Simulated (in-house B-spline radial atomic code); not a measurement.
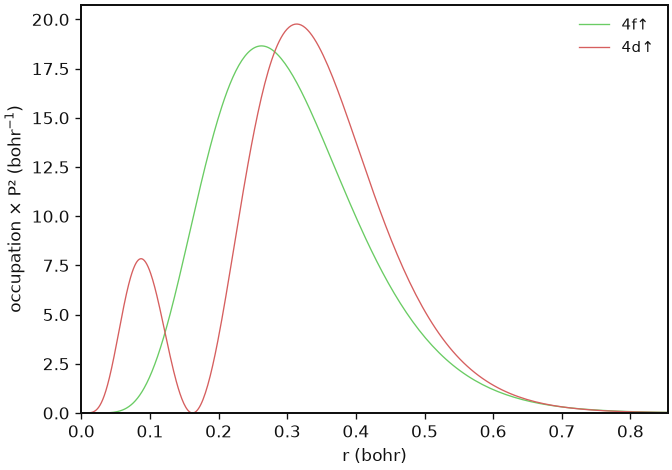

System: the uranium ion U⁴¹⁺, configuration [Kr] 4d10 4f5 (high spin). The calculation used an in-house B-spline radial code at this level: scalar-relativistic (spin-free one-electron X2C) PBE, spin-polarised, spherical fractional occupations, Fermi nucleus, basis-set limit. Radial functions and radii carry no picture-change correction.

```
Z = 92
electrons = 51.0
configuration = [Kr] 4d10 4f5
hamiltonian = x2c
method = pbe,pbe
spin_polarised = True
nucleus = fermi
rms_radius = 5.8571
mass_number = 238
atomic_mass = 238.050786936
speed_of_light = 137.035999084
```

The plot shows the radial probability densities P² of 4f up and 4d up, each times its occupation.

Read the plot.

4f up: outer maximum at 0.262 bohr, ⟨r⟩ = 0.308 bohr, 0 nodes, eigenvalue −1878 eV; 4d up: outer maximum at 0.314 bohr, ⟨r⟩ = 0.329 bohr, 1 node, eigenvalue −2213 eV.

Cost: the run behind this needed 0.24 s of wall time on one thread (processor not recorded).
